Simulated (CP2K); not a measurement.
# Near-edge X-ray absorption of dimethyl disulfide by TDDFT, part 2 of 2

Aim: the absorption lines of gas-phase dimethyl disulfide (C K edge), atom by atom, and how they depend on functional, basis and the core-level correction.

CP2K 2026.2; core excitations of dimethyl disulfide by linear-response TDDFT with core-valence separation.

So far. Step 4 (GW2X correction, C K edge): Against PBEh(45%) in aug-cc-pVDZ, the leading line moves by +5.87 eV, to 289.54 eV. Step 5 (Another basis, C K edge): Against PBEh(45%) in aug-cc-pVDZ, the leading line moves by -0.30 eV, to 283.37 eV.

### 6. Full TDDFT, C K edge

Level of this step: core excitations by linear-response TDDFT with core-valence separation, all-electron GAPW, PBEh(45%) (CP2K).

Changed: the Tamm–Dancoff approximation dropped. The orbitals of the earlier run with this functional and basis are copied in, so most of the SCF is skipped.

The input, run.inp:

```
&GLOBAL
  PROJECT mol
  RUN_TYPE ENERGY
  PRINT_LEVEL LOW
  PREFERRED_DIAG_LIBRARY SCALAPACK
&END GLOBAL
&FORCE_EVAL
  &DFT
    BASIS_SET_FILE_NAME EMSL_BASIS_SETS
    POTENTIAL_FILE_NAME POTENTIAL
    AUTO_BASIS RI_XAS MEDIUM
    CHARGE 0
    &MGRID
      CUTOFF 300
      REL_CUTOFF 50
      NGRIDS 5
    &END MGRID
    &QS
      METHOD GAPW
    &END QS
    &POISSON
      PERIODIC NONE
      PSOLVER WAVELET
    &END POISSON
    &SCF
      SCF_GUESS RESTART
      EPS_SCF 1.0E-07
      MAX_SCF 60
    &END SCF
    &XC
      &XC_FUNCTIONAL
        &HYB_GGA_XC_PBEH
          _BETA 0.45
        &END HYB_GGA_XC_PBEH
      &END XC_FUNCTIONAL
      &HF
        FRACTION 0.45
        &MEMORY
          MAX_MEMORY 6000
        &END MEMORY
      &END HF
    &END XC
    &XAS_TDP
      &DONOR_STATES
        DEFINE_EXCITED BY_INDEX
        ATOM_LIST 1
        STATE_TYPES 1s
        N_SEARCH 12
        LOCALIZE
      &END DONOR_STATES
      TAMM_DANCOFF F
      N_EXCITED 30
      GRID C 150 200
      &KERNEL
        RI_REGION 3
        &XC_FUNCTIONAL
          &HYB_GGA_XC_PBEH
            _BETA 0.45
          &END HYB_GGA_XC_PBEH
        &END XC_FUNCTIONAL
        &EXACT_EXCHANGE
          FRACTION 0.45
        &END EXACT_EXCHANGE
      &END KERNEL
    &END XAS_TDP
    &LOCALIZE
    &END LOCALIZE
  &END DFT
  &SUBSYS
    &CELL
      ABC 14 14 14
      PERIODIC NONE
    &END CELL
    &TOPOLOGY
      &CENTER_COORDINATES
      &END CENTER_COORDINATES
    &END TOPOLOGY
    &COORD
      C     1.879381   -0.322000   -0.135883
      S     0.705397    0.421491   -1.318961
      S    -0.631311    1.413087   -0.142993
      C    -1.886061    0.153974    0.269886
      H     2.356798    0.452924    0.474147
      H     2.641277   -0.828171   -0.746126
      H     1.385259   -1.062809    0.503684
      H    -2.344480   -0.248179   -0.640445
      H    -2.650281    0.674779    0.864754
      H    -1.455979   -0.655097    0.871937
    &END COORD
    &KIND C
      BASIS_SET aug-cc-pVDZ
      POTENTIAL ALL
    &END KIND
    &KIND S
      BASIS_SET aug-cc-pVDZ
      POTENTIAL ALL
    &END KIND
    &KIND H
      BASIS_SET aug-cc-pVDZ
      POTENTIAL ALL
    &END KIND
  &END SUBSYS
&END FORCE_EVAL
```

On the command line:

```bash
$ OMP_NUM_THREADS=4 cp2k.psmp -i run.inp -o run.out
```

Numbers of over 12 decimals in the logs are rounded to 6 here.

Log:

```text
 [... SCF ...]
 Total energy:                                              -875.916324
 [...]
  # Start of calculations for donor state of type 1s for atom   1 of kind C
    The following localized MO(s) have been associated with the donor state(s)
    based on the overlap with the components of a minimal STO basis:
                                             Spin   MO index     overlap(sum)
                                                1          3          0.99255
    The next best overlap for spin 1 is 0.00000 for MO with index    1
    Mulliken population analysis retricted to the associated MO(s) yields:
                                                  Spin  MO index     charge
                                                     1         3      0.992
    Calculations done:
    First singlet XAS excitation energy (eV):                283.666018
  !===========================================================================!
  !     End of TDDFPT driven X-rays absorption spectroscopy calculations      !
  !===========================================================================!
 ENERGY| Total FORCE_EVAL ( QS ) energy [hartree]           -875.916324
```

The job ended after 14 s (4 threads of Arm Neoverse V2, shared host; peak memory 2 GiB; 31 s of CPU time).

Against PBEh(45%) in aug-cc-pVDZ, the leading lines stay where they were.

### 7. Another input, C K edge

In this try the input is made faulty on purpose, to show what that does.

The input, run.inp:

```
&GLOBAL
  PROJECT mol
  RUN_TYPE ENERGY
  PRINT_LEVEL LOW
  PREFERRED_DIAG_LIBRARY SCALAPACK
&END GLOBAL
&FORCE_EVAL
  &DFT
    BASIS_SET_FILE_NAME EMSL_BASIS_SETS
    POTENTIAL_FILE_NAME POTENTIAL
    AUTO_BASIS RI_XAS MEDIUM
    CHARGE 0
    &MGRID
      CUTOFF 300
      REL_CUTOFF 50
      NGRIDS 5
    &END MGRID
    &QS
      METHOD GAPW
    &END QS
    &POISSON
      PERIODIC NONE
      PSOLVER WAVELET
    &END POISSON
    &SCF
      SCF_GUESS ATOMIC
      EPS_SCF 1.0E-07
      MAX_SCF 60
    &END SCF
    &XC
      &XC_FUNCTIONAL
        &HYB_GGA_XC_PBEH
          _BETA 0.45
        &END HYB_GGA_XC_PBEH
      &END XC_FUNCTIONAL
      &HF
        FRACTION 0.45
        &MEMORY
          MAX_MEMORY 6000
        &END MEMORY
      &END HF
    &END XC
    &XAS_TDP
      &DONOR_STATES
        DEFINE_EXCITED BY_INDEX
        ATOM_LIST 1
        STATE_TYPES 1s
        N_SEARCH 12
        LOCALIZE
      &END DONOR_STATES
      TAMM_DANCOFF T
      N_EXCITED 30
      GRID C 150 200
      &KERNEL
        RI_REGION 3
        &XC_FUNCTIONAL
          &HYB_GGA_XC_PBEH
            _BETA 0.45
          &END HYB_GGA_XC_PBEH
        &END XC_FUNCTIONAL
        &EXACT_EXCHANGE
          FRACTION 0.45
        &END EXACT_EXCHANGE
      &END KERNEL
    &END XAS_TDP
    &LOCALIZE
    &END LOCALIZE
  &END DFT
  &SUBSYS
    &CELL
      ABC 8 8 8
      PERIODIC NONE
    &END CELL
    &TOPOLOGY
      &CENTER_COORDINATES
      &END CENTER_COORDINATES
    &END TOPOLOGY
    &COORD
      C     1.879381   -0.322000   -0.135883
      S     0.705397    0.421491   -1.318961
      S    -0.631311    1.413087   -0.142993
      C    -1.886061    0.153974    0.269886
      H     2.356798    0.452924    0.474147
      H     2.641277   -0.828171   -0.746126
      H     1.385259   -1.062809    0.503684
      H    -2.344480   -0.248179   -0.640445
      H    -2.650281    0.674779    0.864754
      H    -1.455979   -0.655097    0.871937
    &END COORD
    &KIND C
      BASIS_SET aug-cc-pVDZ
      POTENTIAL ALL
    &END KIND
    &KIND S
      BASIS_SET aug-cc-pVDZ
      POTENTIAL ALL
    &END KIND
    &KIND H
      BASIS_SET aug-cc-pVDZ
      POTENTIAL ALL
    &END KIND
  &END SUBSYS
&END FORCE_EVAL
```

Log:

```text
 [... SCF ...]
 *** WARNING in pw/ps_wavelet_methods.F:234 :: Density non-zero on the ***
 *** edges of the unit cell: wrong results in WAVELET solver           ***
 *** WARNING in pw/ps_wavelet_methods.F:234 :: Density non-zero on the ***
 *** edges of the unit cell: wrong results in WAVELET solver           ***
 *** WARNING in pw/ps_wavelet_methods.F:234 :: Density non-zero on the ***
 *** edges of the unit cell: wrong results in WAVELET solver           ***
 *** WARNING in pw/ps_wavelet_methods.F:234 :: Density non-zero on the ***
[...]
Mulliken population analysis retricted to the associated MO(s) yields:
                                                  Spin  MO index     charge
                                                     1         3      0.992
    Calculations done:
    First singlet XAS excitation energy (eV):                283.100147
  !===========================================================================!
  !     End of TDDFPT driven X-rays absorption spectroscopy calculations      !
  !===========================================================================!
 ENERGY| Total FORCE_EVAL ( QS ) energy [hartree]           -875.916894
[key lines of the parts left out:]
Total energy:                                              -875.916894
```

Elapsed: 18 s, on 4 threads; peak memory 1.2 GiB; 49 s of CPU time.

The input has a fault: the box is far too small for the diffuse states. Against PBEh(45%) in aug-cc-pVDZ, the leading line moves by +0.01 eV, to 283.68 eV; the strength of C1's goes from 0.0422 to 0.0448. The next line of C1 over the strength cut lies 0.84 eV higher, against 1.05.

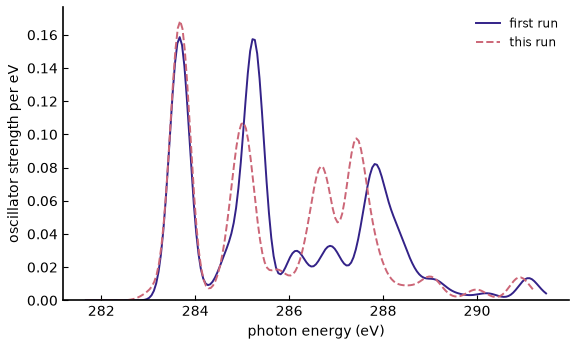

This run beside the first.

### 8. The C K edge level by level

| level | exact exchange (%) | C1 (eV) |
| --- | --- | --- |
| PBEh(45%) | 45 | 283.67 |
| PBEh(45%) + GW2X | 45 | 289.54 |

Leading lines.

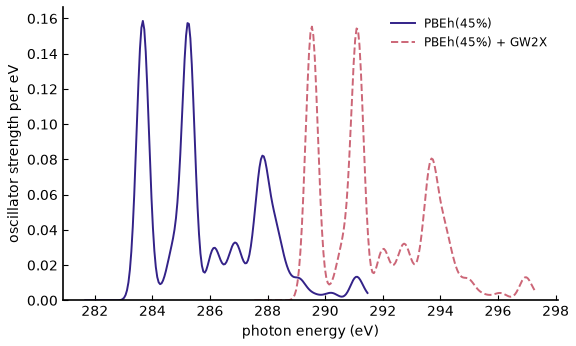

The spectrum at each level.

### 9. Summary of results

```yaml
c_1s_ionisation_energy_pbeh_45_gw2x: C1 292.56 eV
c_k_edge_leading_lines_pbeh_45_gw2x: C1 289.54 eV
```

What this shows: Not shown: BHandHLYP at the C K edge, which gave a spurious low root or one that runs against the share of exact exchange. Lines are vertical, at one geometry, with no vibrational structure. GW2X ionisation energies and lines can be off by 1 to 2 eV either way, and a good line position may hide errors that cancel. These values hold no scalar relativity, about 0.1 eV for C 1s. Rydberg lines, and the discretised continuum above threshold, depend on the basis and the box.

[Banner, clock and machine lines of the logs are left out without a mark of their own.]

[Logs are printed without paths, hosts, clocks, repeated set-up lines and the standing remarks that a program may print on its own settings, such as how far it seeks lower states.]

[Hosts, paths, dates, database ids (printed as entryN), source tags and the programs' standing remarks are cut or masked in the printed files.]
